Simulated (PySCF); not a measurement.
C2H2AuN2 (charge +1)

```xyz
7

Au    0.0000    0.0000    0.0000
N     0.0000    0.0000    1.9769
C     0.0000    0.0000    3.1332
H     0.0000    0.0000    4.2207
N     0.0000    0.0000   -1.9769
C     0.0000    0.0000   -3.1332
H     0.0000    0.0000   -4.2207
```

Core potentials replace the inner electrons of Au.

The calculation used PySCF 2.14.0, RKS TPSS, Au def2-SVP with ECP60, N def2-SVP, C def2-SVP, H def2-SVP; non-relativistic Hamiltonian with scalar-relativistic core potentials where named; density fitting.

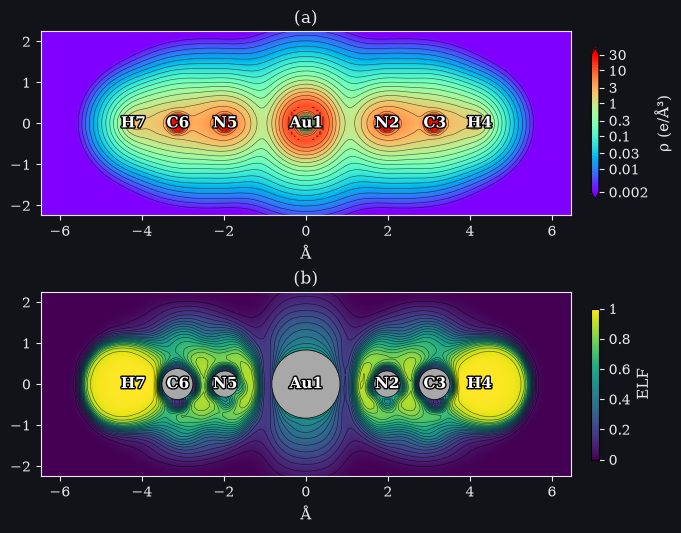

Figure 1. (a) electron density; (b) electron localisation function on a plane that holds the molecular axis. Grey discs cover the atomic cores in the ELF map.

**What does the map show?**

The section cuts through Au, N, C and H sites. C–N (1.16 Å): the density is about 3.4 e/Å³ at the midpoint; the ELF peaks at about 0.85 between the atoms: a multiple bond. Au–N (1.98 Å): the density is about 0.97 e/Å³ at the midpoint; the ELF peaks at about 0.90 in the valence shell of N, 0.6 Å from its nucleus, and drops to about 0.20 between the two atoms. C–H (1.09 Å): ρ is about 2.1 e/Å³ halfway; the ELF climbs to about 1 towards the hydrogen, as it does in any bond to H: a covalent bond by its length.

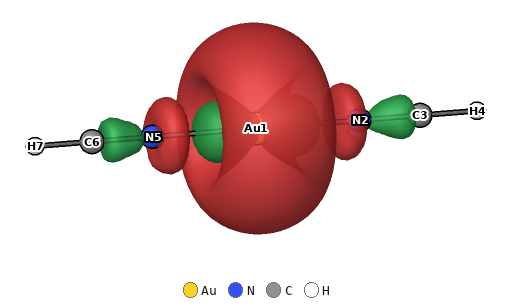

Figure 2. The HOMO at ±0.08 Å⁻³ᐟ² (green and red are the two phases), seen from one side.

**Where does this orbital lie, and at what energy?**

By Hirshfeld shares it lies mainly on Au1 (about 90 %); it is of σ type; it is gerade (even under inversion). Its energy is −11.78 eV.

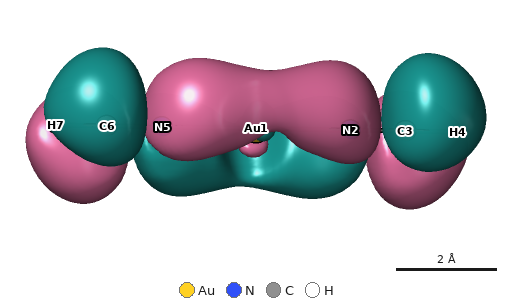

Figure 3. The LUMO at ±0.06 Å⁻³ᐟ² (teal and pink are the two phases), seen from one side.

**What is the character of this orbital?**

It lies mainly on C3 (about 25 %), C6 (about 25 %), N2 (about 15 %), N5 (about 15 %) and Au1 (about 10 %); it is ungerade (odd under inversion). It is one of a degenerate set, so its orientation is arbitrary. Its energy is −6.70 eV.

The PySCF run behind this (7 atoms in its input) needed 19 s of wall time on 2 threads of Arm Neoverse V2. The host was shared with other jobs.
